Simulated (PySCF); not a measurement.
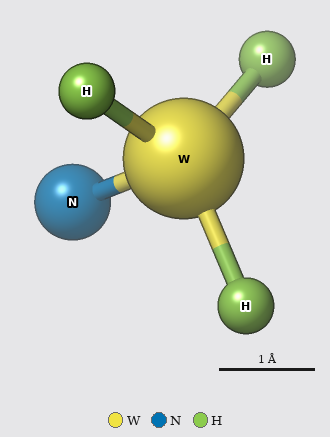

Fig. 1: The structure as given in the input (ball-and-stick view, seen at a tilt). Sticks mark near contacts. Bond lengths as drawn: H–W 1.71 Å and N–W 1.65 Å.

# Single-point calculation, with input and output: WNH₃

- system: WNH₃
- method: RKS-based PBE0, W def2-TZVP with ECP60, N def2-TZVP, H def2-TZVP; non-relativistic Hamiltonian with a scalar-relativistic core potential; density fitting (PySCF 2.14.0)

### Input file
```python
from pyscf import gto, scf, dft
mol = gto.M(atom='''
W      0.000000     0.090773     0.064232
N     -0.000000    -1.255002    -0.888058
H      1.470089    -0.200511     0.897874
H     -1.470089    -0.200511     0.897874
H     -0.000000     1.270281    -1.180649''',
    basis={'W': 'def2-TZVP', 'N': 'def2-TZVP', 'H': 'def2-TZVP'},
    ecp={'W': 'def2-TZVP'},
    charge=0, spin=0)
mf = dft.RKS(mol, xc='PBE0')
mf.grids.atom_grid = (50, 194)
aux = {'W': 'def2-universal-JKFIT', 'N': 'def2-universal-JKFIT', 'H': 'def2-universal-JKFIT'}
mf = mf.density_fit(auxbasis=aux)
mf.conv_tol = 1e-08
mf.diis_space = 10
mf.max_cycle = 60
mf.init_guess = 'minao'
mf.verbose = 4
mf.kernel()
```

The script is an equivalent of the set-up of the self-consistent field. The run itself was carried out by a driver, which started from the orbitals of the step before it where there was one and computed the further properties.

Launched with:
```bash
OMP_NUM_THREADS=2 python axn.py task.json out
```

### The program's output
```
init E= -103.523511964077
  HOMO = -0.481660758173247  LUMO = -0.263684485575181  gap/eV = 5.93144
cycle= 1 E= -123.307895276328  delta_E= -19.8  |g|= 1.03  |ddm|= 8.01
  HOMO = -0.230127983043873  LUMO = -0.176550496474833  gap/eV = 1.45792
cycle= 2 E= -120.367019437531  delta_E= 2.94  |g|=  3.4  |ddm|= 2.42
  HOMO = -0.310544559893198  LUMO = -0.0869474396826474  gap/eV = 6.08439
cycle= 3 E= -123.516188025414  delta_E= -3.15  |g|= 0.228  |ddm|= 2.09
  HOMO = -0.33463202487099  LUMO = -0.114136642083331  gap/eV = 5.99998
cycle= 4 E= -123.528726916112  delta_E= -0.0125  |g|= 0.0464  |ddm|= 0.218
  HOMO = -0.322506275461933  LUMO = -0.103952391329058  gap/eV = 5.94715
cycle= 5 E= -123.529051903282  delta_E= -0.000325  |g|= 0.0264  |ddm|= 0.0568
  HOMO = -0.327032620578562  LUMO = -0.105880074331374  gap/eV = 6.01787
cycle= 6 E= -123.529232983855  delta_E= -0.000181  |g|= 0.00482  |ddm|= 0.0264
  HOMO = -0.326548398820986  LUMO = -0.105408833854547  gap/eV = 6.01751
cycle= 7 E= -123.529238451936  delta_E= -5.47e-06  |g|= 0.00136  |ddm|= 0.00375
  HOMO = -0.326484914443629  LUMO = -0.105464519546742  gap/eV = 6.01427
cycle= 8 E= -123.529238891054  delta_E= -4.39e-07  |g|= 0.000188  |ddm|= 0.000917
  HOMO = -0.326518499684347  LUMO = -0.105482967608161  gap/eV = 6.01468
cycle= 9 E= -123.529238904436  delta_E= -1.34e-08  |g|= 3.15e-05  |ddm|= 0.000218
  HOMO = -0.326522119289349  LUMO = -0.105482923088653  gap/eV = 6.01478
cycle= 10 E= -123.52923890511  delta_E= -6.74e-10  |g|= 2.66e-06  |ddm|= 5.85e-05
  HOMO = -0.32652172968805  LUMO = -0.105482735998983  gap/eV = 6.01478
```

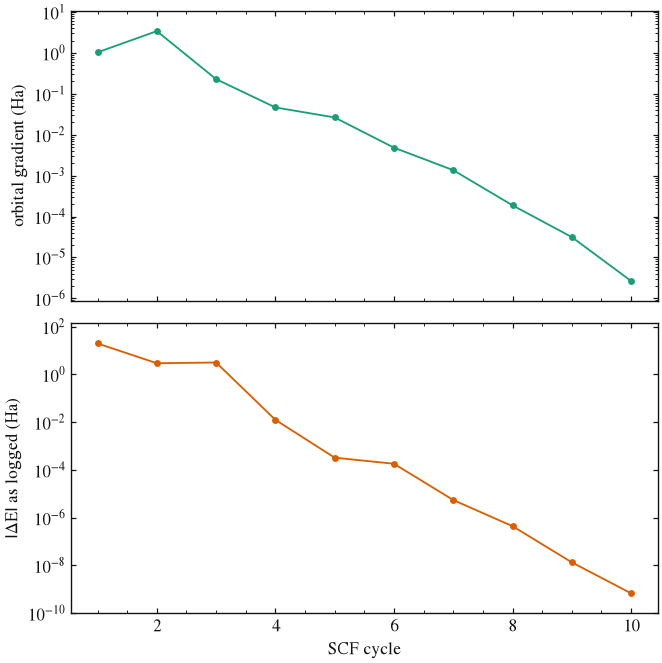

Fig. 2: Convergence of the self-consistent field: orbital gradient and size of the energy change against the SCF cycle. The residual comes down, with one marked jump up, by a factor of about 3, at step 2.

```
Extra cycle  E= -123.529238905106  delta_E= 3.67e-12  |g|= 2.57e-06  |ddm|= 5.34e-06
converged SCF energy = -123.529238905106
```

### Results in brief

| quantity | value |
| --- | --- |
| outcome | converged |
| SCF energy | −123.529239 hartree |
| hardware | 2 threads of AMD EPYC (Zen 5), 128 GiB of memory available, shared host |
| wall time | 1.5 s (CPU time 3.1 s) |
| peak memory | 0.38 GiB |
